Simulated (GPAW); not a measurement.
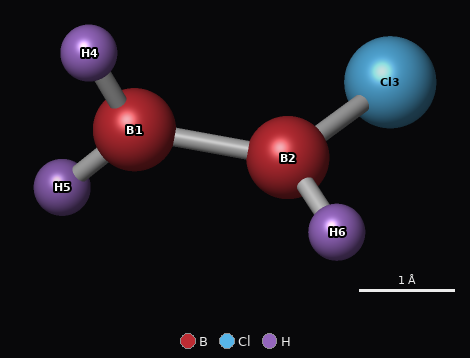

The structure as given in the input (ball-and-stick view, seen at a tilt; atoms are numbered from 1 in the order of the input). Bond lengths as drawn: B–B 1.64 Å, B–Cl 1.71 Å and B–H 1.17 to 1.18 Å.

# Run report: B₂H₃Cl, atomisation calculation

System: B₂H₃Cl, SMILES BBCl.
Method: vdW-DF/plane waves, scalar-relativistic datasets (GPAW 26.7.0).

The geometry comes from this level: GFN2-xTB.

### Input (calc.py)
```python
from ase import Atoms
from ase.io.zmatrix import parse_zmatrix
from gpaw import GPAW, PW

atoms = parse_zmatrix("""
B
B 1 1.640891
Cl 2 1.710059 1 123.3015
H 1 1.171412 2 122.48569 3 -91.37163
H 1 1.171548 4 115.07953 2 178.0113
H 2 1.18259 1 122.47431 4 88.76662
""")
atoms.set_cell([13.0, 13.0, 13.0])
atoms.center()

calc = GPAW(mode=PW(340),
            xc={'name': 'vdW-DF', 'backend': 'libvdwxc'},
            maxiter=100,
            symmetry='off',
            txt='-')
atoms.calc = calc

e = atoms.get_potential_energy()
e_mol = {'vdW-DF': e}

e_atom = {}
for symbol in sorted(set(atoms.symbols)):
    atom = Atoms(symbol, cell=atoms.cell, pbc=atoms.pbc)
    atom.center()
    atom.calc = GPAW(mode=PW(340),
                     xc={'name': 'vdW-DF', 'backend': 'libvdwxc'},
                     maxiter=150,
                     symmetry='off',
                     hund=True,
                     txt=f'{symbol}_atom.txt')
    e = atom.get_potential_energy()
    e_atom[symbol] = {'vdW-DF': e}

atomisation = {xc: sum(e_atom[x][xc] for x in atoms.symbols) - e_mol[xc] for xc in e_mol}
for xc, de in atomisation.items():
    print(f'{xc:32} {de:9.3f} eV')
```

Run on 1 thread of Arm Neoverse V1, 24 GiB of memory available, shared host.

Run as:
```bash
python3 -u calc.py | tee calc.out
```

### The program's output
```
__  _  _
 | _ |_)|_||  |
 |__||  | ||/\| - 26.7.0

units:  Angstrom and eV
cores:  1
OpenMP: False

Versions:
  Python: 3.12.14
  ASE:    3.29.0
  Numpy:  2.5.5
  Scipy:  1.18.1
  Libxc:  7.0.0

        _gpaw.cpython-312-aarch64-linux-gnu.so

Input parameters:
  mode=PW(ecut=340.0),
  maxiter=100,
  symmetry=Symmetry(point_group=False, time_reversal=False),
  xc=XC(name='vdW-DF', backend='libvdwxc')

Diagonalizing LCAO Hamiltonian
Converting LCAO to pw mode
         .-------------------------------.
        /|                               |
       / |                               |
      /  |                               |
     /   |                               |
    /    |                               |
   /     |                               |
  /      |                               |
 *       |                               |
 |       |                               |
 |       |                               |
 |       |       H        Cl             |
 |       |        B    B                 |
 |       |       H     H                 |
 |       |                               |
 |       |                               |
 |       .-------------------------------.
 |      /                               /
 |     /                               /
 |    /                               /
 |   /                               /
 |  /                               /
 | /                               /
 |/                               /
 *-------------------------------*

Atoms  # Å, Bohr magnetons
|   | symbol |        x |        y |        z |    initial magnetic moments |
|---|--------|----------|----------|----------|-----------------------------|
| 0 |      B | 5.524681 | 6.284206 | 6.500606 | ( 0.0000,  0.0000,  0.0000) |
| 1 |      B | 7.165572 | 6.284206 | 6.500606 | ( 0.0000,  0.0000,  0.0000) |
| 2 |     Cl | 8.104471 | 7.713462 | 6.500606 | ( 0.0000,  0.0000,  0.0000) |
| 3 |      H | 4.895529 | 6.260554 | 7.488439 | ( 0.0000,  0.0000,  0.0000) |
| 4 |      H | 4.896873 | 6.271055 | 5.511561 | ( 0.0000,  0.0000,  0.0000) |
| 5 |      H | 7.800530 | 5.286538 | 6.498198 | ( 0.0000,  0.0000,  0.0000) |

Unit cell  # Å
| periodic |         x |         y |         z |   lengths |    angles |
|----------|-----------|-----------|-----------|-----------|-----------|
|       no | 13.000000 |  0.000000 |  0.000000 | 13.000000 | 90.000000 |
|       no |  0.000000 | 13.000000 |  0.000000 | 13.000000 | 90.000000 |
|       no |  0.000000 |  0.000000 | 13.000000 | 13.000000 | 90.000000 |

Number of symmetries: 1
Symmetry operations  # r_c * U_cc + t_c -> r_c
|   | kind |            matrix            |
|---|------|------------------------------|
| 0 |  E   |  1, 0, 0,  0, 1, 0,  0, 0, 1 |

BZ-sampling:
  Number of BZ points: 1
  Number of IBZ points: 1

  Monkhorst-Pack size: [1, 1, 1]
  Monkhorst-Pack shift: [0, 0, 0]

K-points  # in reciprocal-cell coordinates
|   |                                coordinates |     weight |
|---|--------------------------------------------|------------|
| 0 | (  0.00000000,   0.00000000,   0.00000000) | 1.00000000 |

Plane wave coefficients: 15720
Cutoff: 340.0 eV

Spin-components: 1 (collinear spins)
Bands:           14
Projectors:      24
Spin-degeneracy: 2
Datatype:        float64

  Storage: CPU
  Wave functions: 3_521_280 bytes (3_521_280 per core)
  Projectors: 7_042_560 bytes (7_042_560 per core)

Parallelization:
  kpt:    1
  domain: 1
  band:   1

Density:
  Valence electrons: 16.0
  Components: 1
  Grid points: [56 56 56]
  Charge: 0.0  # |e|

Potential:
  Grid points: [56 56 56]

species:
  B:
    name:    Boron
    Z:       5.0
    valence: 3
    core:    2
    charge:  0.0  # [|e|]
    file:    B.revPBE.gz
    compensation charges:
      type: gauss
      rc: 0.20  # [Å]
      lmax: 2
    cutoffs:
      filter: 1.14  # [Å]
      core: 1.38  # [Å]
    projectors
    | kind |    occ | energy [eV] | rcut [Å] |
    |------|--------|-------------|----------|
    |   2s |  2.000 |      -9.465 |    0.635 |
    |   2p |  1.000 |      -3.568 |    0.635 |
    |    s |        |      17.746 |    0.635 |
    |    p |        |      23.644 |    0.635 |
    |    d |        |       0.000 |    0.635 |

    Using partial waves for B as LCAO basis

  Cl:
    name:    Chlorine
    Z:       17.0
    valence: 7
    core:    10
    charge:  0.0  # [|e|]
    file:    Cl.revPBE.gz
    compensation charges:
      type: gauss
      rc: 0.25  # [Å]
      lmax: 2
    cutoffs:
      filter: 1.40  # [Å]
      core: 1.49  # [Å]
    projectors
    | kind |    occ | energy [eV] | rcut [Å] |
    |------|--------|-------------|----------|
    |   3s |  2.000 |     -20.668 |    0.794 |
    |   3p |  5.000 |      -8.559 |    0.794 |
    |    s |        |       6.544 |    0.794 |
    |    p |        |      18.652 |    0.794 |
    |    d |        |       0.000 |    0.794 |

    Using partial waves for Cl as LCAO basis

  H:
    name:    Hydrogen
    Z:       1.0
    valence: 1
    core:    0
    charge:  0.0  # [|e|]
    file:    H.revPBE.gz
    compensation charges:
      type: gauss
      rc: 0.15  # [Å]
      lmax: 2
    cutoffs:
      filter: 0.85  # [Å]
      core: 0.53  # [Å]
    projectors
    | kind |    occ | energy [eV] | rcut [Å] |
    |------|--------|-------------|----------|
    |   1s |  1.000 |      -6.547 |    0.476 |
    |    s |        |      20.664 |    0.476 |
    |    p |        |       0.000 |    0.476 |

    Using partial waves for H as LCAO basis

Reference energy: -13937.069326  # eV

eigensolver:
  PPCG
  Converge bands: occupied
  niter=2

density mixing:
  MSR1-Mixer
  Pratt-step length: 0.05
  Maximum mixing coefficient: 0.75
  Old densities: 10
  SVD Regularization: 0.005
  Good broyden scale: 1.0
  Trust region scale: 1.0
  Backstep threshold: 4.0
  History deletion threshold: 6.0
  Fourier metric: weight=20.0, sigma=0.015

occupation numbers:
  # Zero width

poisson solver:
  ecut: 2720.0  # eV

xc functional:
  name: vdW-DF with libvdwxc
  Mode: serial
  Semilocal: GGA_X_PBE_R+LDA_C_PW with 2 nearest neighbor stencil
  Local blocksize: 112 x 112 x 112
  PAW datasets: revPBE

Initialization done in: 2.424 s

convergence criteria:
- Maximum [total energy] change in last 3 cyles: 0.0005 eV / valence electron
- Maximum integral of absolute [dens]ity change: 0.0001 electrons / valence electron
- Maximum integral of absolute [eigenst]ate change: 4e-08 eV^2 / valence electron
maximum number of iterations: 100

SCF iterations
|iter     |     time |      energy | eigst |  dens |
|---------|----------|-------------|-------|-------|
|iter:   1| 00:00:03 |  -51.894591 | +0.65 |       |
|iter:   2| 00:00:06 |  -51.616530 | -0.86 | -0.64 |
|iter:   3| 00:00:08 |  -49.518374 | -0.84 | -0.67 |
|iter:   4| 00:00:10 |  -49.421344 | -1.52 | -1.26 |
|iter:   5| 00:00:12 |  -49.423300 | -2.83 | -1.73 |
|iter:   6| 00:00:15 |  -49.425396c| -3.93 | -2.07 |
|iter:   7| 00:00:17 |  -49.425682c| -4.73 | -2.53 |
|iter:   8| 00:00:19 |  -49.425692c| -5.88 | -3.27 |
|iter:   9| 00:00:22 |  -49.425692c| -6.89 | -3.84 |
|iter:  10| 00:00:24 |  -49.425692c| -7.49c| -4.60c|

Converged in 10 steps
SCF loop duration: 20.739 s (2.074 s/step)
Energy contributions relative to reference atoms: (reference = -13937.069326)

Energy contributions:
  Kinetic:          33.729770
  Coulomb:         -33.796358
  Zero:             -0.018912
  External:          0.000000
  Xc:              -49.340192
  Entropy:           0.000000
  Spinorbit:         0.000000
  ----------------------------
  Free energy:     -49.425692
  Extrapolated:    -49.425692

dipole moment: (-0.085942, -0.088571, 0.000180)  # |e|*Ang

Fermi level: -4.816
Eigenvalues  # (at kpt = [0.000, 0.000, 0.000])
| band index |      eig [eV] | occ [0-2] |
|------------|---------------|-----------|
|          0 |       -21.275 |     2.000 |
|          1 |       -13.418 |     2.000 |
|          2 |       -11.712 |     2.000 |
|          3 |        -9.877 |     2.000 |
|          4 |        -9.098 |     2.000 |
|          5 |        -8.822 |     2.000 |
|          6 |        -8.401 |     2.000 |
|          7 |        -6.724 |     2.000 |
|          8 |        -2.907 |     0.000 |
|          9 |        -2.317 |     0.000 |
|         10 |        -0.638 |     0.000 |
|         11 |         0.142 |     0.000 |
|         12 |         0.169 |     0.000 |
|         13 |         0.208 |     0.000 |

Gap: 3.817 eV
Transition (v -> c):
  (s=0, k=0, n=7, [0.00, 0.00, 0.00]) -> (s=0, k=0, n=8, [0.00, 0.00, 0.00])
No difference between direct/indirect transitions
vacuum-level: 0.209  # V
vdW-DF                              19.640 eV
```

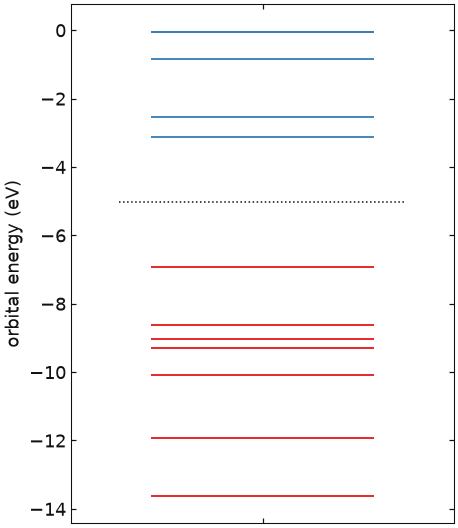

Orbital energies near the frontier; the dotted line parts filled from empty levels, and levels within 0.02 eV of each other stand side by side. Highest filled −6.93 eV, lowest empty −3.12 eV, 3.81 eV apart.

### Results in brief

| quantity | value |
| --- | --- |
| outcome | converged |
| energy relative to the program's reference atoms | −49.4257 eV |
| atomisation energy | 19.640 eV |
| HOMO | −6.93 eV |
| LUMO | −3.12 eV |
| dipole moment | 0.59 D |
| wall time | 95 s |
| peak memory | 2.4 GiB |
